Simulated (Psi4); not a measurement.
**doublet CH5N+: levels of theory compared**

Aim: a comparison of 4 runs (UHF/3-21G, UB3LYP/6-31G*, UHSE06/aug-cc-pVDZ) of doublet CH5N+. 

The results are computed with Psi4 1.11.

1 further run of the same task is left out (set aside as unsound or not needed).

## (1) Starting point

The species is CH5N+ (7 atoms), meant as a doublet with charge +1. As SMILES of the parent species, `CN`. Geometry: relaxed at PBE0-D4/def2-TZVP. That shape belongs to the parent species and isn't relaxed for this state.

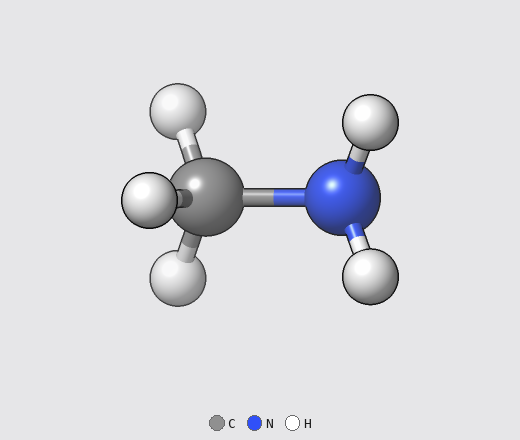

Viewed from a chosen angle; carbon grey, nitrogen blue, hydrogen white.

## (2) A single-point energy at UHF/3-21G (run 1)

ch5n.in reads:

```
memory 1600 mb

molecule system {
  1 2
  C     -0.89535224    -0.26153810    -0.53195790
  N      1.51480446     0.73869394     0.32219830
  H     -1.86024640    -1.52387515     0.80785792
  H     -0.61831839    -1.30523383    -2.29129293
  H     -2.17412991     1.30258822    -0.95525656
  H      2.73632343    -0.68143524     0.70581271
  H      1.29691904     1.73061118     1.94244948
  units au
  symmetry c1
  no_reorient
  no_com
}

set globals {
  basis         3-21G
  reference     uhf
  puream        true
  e_convergence 1e-09
  d_convergence 1e-08
  scf_type      pk
  maxiter       200
}

energy_value, wavefunction = energy("scf", return_wfn=True)
```

On the command line:

```sh
$ psi4 -i ch5n.in -o ch5n.out -n 1
```

ch5n.out:

```text
[...]
  Running in c1 symmetry.
[...]
  Nuclear repulsion =   42.140878610050962
[...]
  Multiplicity = 2
[...]
  Nalpha       = 9
  Nbeta        = 8
[...]
    Number of basis functions: 28
[...]
   @UHF iter   1:   -94.32959794441689   -2.43616e-01   8.27274e-03 ADIIS/DIIS
[...]
   @UHF iter  15:   -94.38545850786625   -2.84217e-13   4.41259e-09 DIIS
[...]
   @S^2 Observed:                7.600114738E-01
[...]
    Orbital Energies [Eh]
    ---------------------
    Alpha Occupied:
       1A    -15.916871     2A    -11.456105     3A     -1.589404
       4A     -1.204050     5A     -1.042679     6A     -0.978222
       7A     -0.914191     8A     -0.791577     9A     -0.781599
    Alpha Virtual:
      10A     -0.013055    11A      0.049464    12A      0.089052
      13A      0.113802    14A      0.121803    15A      0.147103
      16A      0.668125    17A      0.694956    18A      0.724051
      19A      0.931094    20A      0.950330    21A      1.018897
      22A      1.036499    23A      1.082325    24A      1.129642
      25A      1.248579    26A      1.282024    27A      1.690472
[...]
  @UHF Final Energy:   -94.38545850786625
   => Energetics <=
    Nuclear Repulsion Energy =             42.1408786100509616
    One-Electron Energy =                -204.8521472901624634
    Two-Electron Energy =                  68.3258101722452693
    Total Energy =                        -94.3854585078662467
  UHF NO Occupations:
  HONO-2 :    7  A 1.9986999
  HONO-1 :    8  A 1.9983721
[...]
 Multipole Moments:
 ------------------------------------------------------------------------------------
     Multipole            Electronic (a.u.)      Nuclear  (a.u.)        Total (a.u.)
 ------------------------------------------------------------------------------------
 L = 1.  Multiply by 2.5417464519 to convert [e a0] to [Debye]
 Dipole X            :         -3.9037552            4.6120655            0.7083103
 Dipole Y            :         -3.0062731            3.1242842            0.1180111
 Dipole Z            :          1.3210684           -0.7267887            0.5942797
 Magnitude           :                                                    0.9320936
[...]
```

Wall time 1.6 s (1 thread of AMD EPYC 9R45 (Zen 5), shared host); peak memory 0.18 GiB.

## (3) A single-point energy at UB3LYP/6-31G(d) (spherical functions) (run 2)

ch5n.inp reads:

```
memory 1.6 GB

molecule m {
  1 2
  C     -0.89535224    -0.26153810    -0.53195790
  N      1.51480446     0.73869394     0.32219830
  H     -1.86024640    -1.52387515     0.80785792
  H     -0.61831839    -1.30523383    -2.29129293
  H     -2.17412991     1.30258822    -0.95525656
  H      2.73632343    -0.68143524     0.70581271
  H      1.29691904     1.73061118     1.94244948
  units au
  symmetry c1
}

set basis 6-31G*
set reference uks
set puream true
set e_convergence 1e-09
set d_convergence 1e-08
set scf_type pk
set dft_radial_points 99
set dft_spherical_points 590
set maxiter 200

energy_value, wavefunction = energy('b3lyp', return_wfn=True)
oeprop(wavefunction, 'MULLIKEN_CHARGES', 'QUADRUPOLE', 'LOWDIN_CHARGES')
```

On the command line:

```sh
$ psi4 -i ch5n.inp -o ch5n.out -n 1
```

ch5n.out:

```text
[...]
  Running in c1 symmetry.
[...]
  Nuclear repulsion =   42.140878610050962
[...]
  Multiplicity = 2
[...]
  Nalpha       = 9
  Nbeta        = 8
[...]
    Number of basis functions: 38
[...]
   @UKS iter   1:   -95.42871465717592   -1.52707e-02   1.02724e-02 DIIS/ADIIS
[...]
   @UKS iter  12:   -95.50595203626357   -2.98428e-13   2.18762e-09 DIIS
[...]
   @S^2 Observed:                7.535025770E-01
[...]
  @UKS Final Energy:   -95.50595203626357
   => Energetics <=
    Nuclear Repulsion Energy =             42.1408786100509616
    One-Electron Energy =                -205.9778793338621767
    Two-Electron Energy =                  79.5637822503768746
    DFT Exchange-Correlation Energy =     -11.2327335628292087
    Empirical Dispersion Energy =           0.0000000000000000
    VV10 Nonlocal Energy =                  0.0000000000000000
    Total Energy =                        -95.5059520362635652
[...]
 Multipole Moments:
 ------------------------------------------------------------------------------------
     Multipole            Electronic (a.u.)      Nuclear  (a.u.)        Total (a.u.)
 ------------------------------------------------------------------------------------
 L = 1.  Multiply by 2.5417464519 to convert [e a0] to [Debye]
 Dipole X            :          1.3203695           -1.0956830            0.2246865
 Dipole Y            :          0.6104243           -0.7749266           -0.1645023
 Dipole Z            :          0.3464013            0.2360721            0.5824735
 Magnitude           :                                                    0.6456163
 L = 2.  Multiply by 1.3450342976 to convert [e a0^2] to [Debye ang]
 Quadrupole XX       :        -43.0184575           37.4964669           -5.5219906
 Quadrupole XY       :         -9.5311416            9.6741715            0.1430300
[...]
  Mulliken Charges: (a.u.)
   Center  Symbol    Alpha    Beta     Spin     Total
       1     C     3.21138  3.20701  0.00437 -0.41839
       2     N     4.11779  3.24441  0.87338 -0.36221
       3     H     0.39923  0.28618  0.11306  0.31459
       4     H     0.36456  0.34723  0.01733  0.28821
       5     H     0.36456  0.34721  0.01735  0.28823
       6     H     0.27124  0.28398 -0.01274  0.44478
       7     H     0.27124  0.28398 -0.01274  0.44478
   Total alpha =  9.00000, Total beta =  8.00000, Total charge =  1.00000
  Lowdin Charges: (a.u.)
[...]
```

Wall time 12 s (1 thread of AMD EPYC 9R45 (Zen 5), shared host); peak memory 0.66 GiB.

Run 3 isn't shown in full; the table further down has it.

## (4) Energy and gradient at UHSE06/aug-cc-pVDZ (run 4)

ch5n.json reads:

```json
{
  "schema_name": "qcschema_input",
  "schema_version": 1,
  "molecule": {
    "schema_name": "qcschema_molecule",
    "schema_version": 2,
    "symbols": ["C", "N", "H", "H", "H", "H", "H"],
    "geometry": [-0.89535224, -0.2615381, -0.5319579, 1.51480446, 0.73869394, 0.3221983, -1.8602464, -1.52387515, 0.80785792, -0.61831839, -1.30523383, -2.29129293, -2.17412991, 1.30258822, -0.95525656, 2.73632343, -0.68143524, 0.70581271, 1.29691904, 1.73061118, 1.94244948],
    "molecular_charge": 1,
    "molecular_multiplicity": 2,
    "fix_symmetry": "c1",
    "fix_com": true,
    "fix_orientation": true
  },
  "driver": "gradient",
  "model": {
    "method": "hse06",
    "basis": "aug-cc-pVDZ"
  },
  "keywords": {
    "reference": "uks",
    "puream": true,
    "e_convergence": 1e-09,
    "d_convergence": 1e-08,
    "scf_type": "pk",
    "dft_radial_points": 99,
    "dft_spherical_points": 590,
    "maxiter": 200,
    "scf_properties": ["DIPOLE", "QUADRUPOLE", "MULLIKEN_CHARGES"]
  }
}
```

On the command line:

```sh
$ psi4 --qcschema ch5n.json -n 1 --memory 1600MB
```

stdout:

```text
[...]
  Running in c1 symmetry.
[...]
  Nuclear repulsion =   42.140878610050962
[...]
  Multiplicity = 2
[...]
  Nalpha       = 9
  Nbeta        = 8
[...]
    Number of basis functions: 91
[...]
   @UKS iter   1:   -95.27563715726183   -4.92765e-02   5.75543e-03 ADIIS/DIIS
[...]
   @UKS iter  12:   -95.41119191219148   -6.70752e-12   1.40702e-09 DIIS
[...]
   @S^2 Observed:                7.545438197E-01
[...]
  @UKS Final Energy:   -95.41119191219148
   => Energetics <=
    Nuclear Repulsion Energy =             42.1408786100509616
    One-Electron Energy =                -205.9998484796468290
    Two-Electron Energy =                  79.1661252408649290
    DFT Exchange-Correlation Energy =     -10.7183472834605595
    Empirical Dispersion Energy =           0.0000000000000000
    VV10 Nonlocal Energy =                  0.0000000000000000
    Total Energy =                        -95.4111919121914838
[...]
 Multipole Moments:
 ------------------------------------------------------------------------------------
     Multipole            Electronic (a.u.)      Nuclear  (a.u.)        Total (a.u.)
 ------------------------------------------------------------------------------------
 L = 1.  Multiply by 2.5417464519 to convert [e a0] to [Debye]
 Dipole X            :         -4.0619553            4.6120655            0.5501103
 Dipole Y            :         -3.0408228            3.1242842            0.0834613
 Dipole Z            :          1.2043217           -0.7267887            0.4775330
 Magnitude           :                                                    0.7332291
 L = 2.  Multiply by 1.3450342976 to convert [e a0^2] to [Debye ang]
 Quadrupole XX       :        -43.7129747           38.6115017           -5.1014730
 Quadrupole XY       :        -10.1214907           10.4275232            0.3060325
[...]
  -Total Gradient:
     Atom            X                  Y                   Z
    ------   -----------------  -----------------  -----------------
       1       -0.015710695345    -0.029679513985     0.039741344873
       2        0.053311414369     0.049415273079    -0.034498643897
       3       -0.005816766566     0.004091515042    -0.014779460185
       4       -0.002485999968     0.007414955399     0.000886392717
       5        0.004433431106    -0.004164366905    -0.005040535919
       6       -0.026412736729     0.002464128234     0.015027482391
       7       -0.007311050584    -0.029536817626    -0.001337741101
[...]
```

The result, in JSON:

```text
{
 "driver": "gradient",
 "model": {
  "method": "hse06",
  "basis": "aug-cc-pVDZ"
 },
 "success": true,
 "return_result": [-0.01571069534463667, -0.029679513985015518, 0.03974134487285867, 0.05331141436942728, 0.04941527307886329, -0.034498643897365205, -0.005816766566166712, 0.004091515041879018, -0.014779460185468121, -0.0024859999680638626, 0.007414955398541367, 0.0008863927169454611, 0.0044334311057089015, -0.004164366905347952, -0.005040535919050085, -0.026412736728557096, 0.00246412823412806, 0.015027482391464314, -0.0073110505836253975, -0.02953681762647488, -0.0013377411011173679],
 "properties": {
  "calcinfo_nbasis": 91,
  "calcinfo_nmo": 91,
  "calcinfo_nalpha": 9,
  "calcinfo_nbeta": 8,
  "calcinfo_natom": 7,
  "nuclear_repulsion_energy": 42.14087861005096,
  "return_energy": -95.41119191219148,
  "return_gradient": [-0.01571069534463667, -0.029679513985015518, 0.03974134487285867, 0.05331141436942728, 0.04941527307886329, -0.034498643897365205, -0.005816766566166712, 0.004091515041879018, -0.014779460185468121, -0.0024859999680638626, 0.007414955398541367, 0.0008863927169454611, 0.0044334311057089015, -0.004164366905347952, -0.005040535919050085, -0.026412736728557096, 0.00246412823412806, 0.015027482391464314, -0.0073110505836253975, -0.02953681762647488, -0.0013377411011173679],
  "scf_one_electron_energy": -205.99984847964683,
  "scf_two_electron_energy": 79.16612524086493,
  "scf_xc_energy": -10.71834728346056,
  "scf_dipole_moment": [0.5501102800632758, 0.08346132704013254, 0.47753297914297477],
  "scf_total_energy": -95.41119191219148,
  "scf_total_gradient": [-0.01571069534463667, -0.029679513985015518, 0.03974134487285867, 0.05331141436942728, 0.04941527307886329, -0.034498643897365205, -0.005816766566166712, 0.004091515041879018, -0.014779460185468121, -0.0024859999680638626, 0.007414955398541367, 0.0008863927169454611, 0.0044334311057089015, -0.004164366905347952, -0.005040535919050085, -0.026412736728557096, 0.00246412823412806, 0.015027482391464314, -0.0073110505836253975, -0.02953681762647488, -0.0013377411011173679],
  "scf_iterations": 12
 }
}
```

Run time: 50 s. Hardware: 1 thread of AMD EPYC 9R45 (Zen 5), shared host; peak memory 0.98 GiB.

## (5) The series

| run | level | integration grid | task | energy (Eh) | HOMO energy (eV) | LUMO energy (eV) | ⟨S²⟩ | wall time |
| --- | --- | --- | --- | --- | --- | --- | --- | --- |
| 1 | UHF/3-21G | – | energy | -94.385459 | -21.27 | -6.04 | 0.760 | 1.6 s |
| 2 | UB3LYP/6-31G* (spherical functions) | 99 radial × 590 angular | energy | -95.505952 | -16.99 | -12.58 | 0.754 | 12 s |
| 3 | UB3LYP/6-31G* (Cartesian functions) | 99 radial × 590 angular | gradient | -95.507717 | -16.99 | -12.58 | 0.754 | 13 s |
| 4 | UHSE06/aug-cc-pVDZ | 99 radial × 590 angular | gradient | -95.411192 | -16.84 | -12.53 | 0.755 | 50 s |

## (6) What came out

| quantity | value |
| --- | --- |
| run 4: total energy | -95.41119 Eh |
| run 4: HOMO energy (highest over α and β) | -16.84 eV |
| run 4: LUMO energy (lowest over α and β) | -12.53 eV |
| run 4: ⟨S²⟩ | 0.755 |
| run 4: largest force on an atom | 4.138 eV/Å |

What this shows: Totals of different functionals can't be ranked against each other. All runs together took 77 s, the longest 50 s.
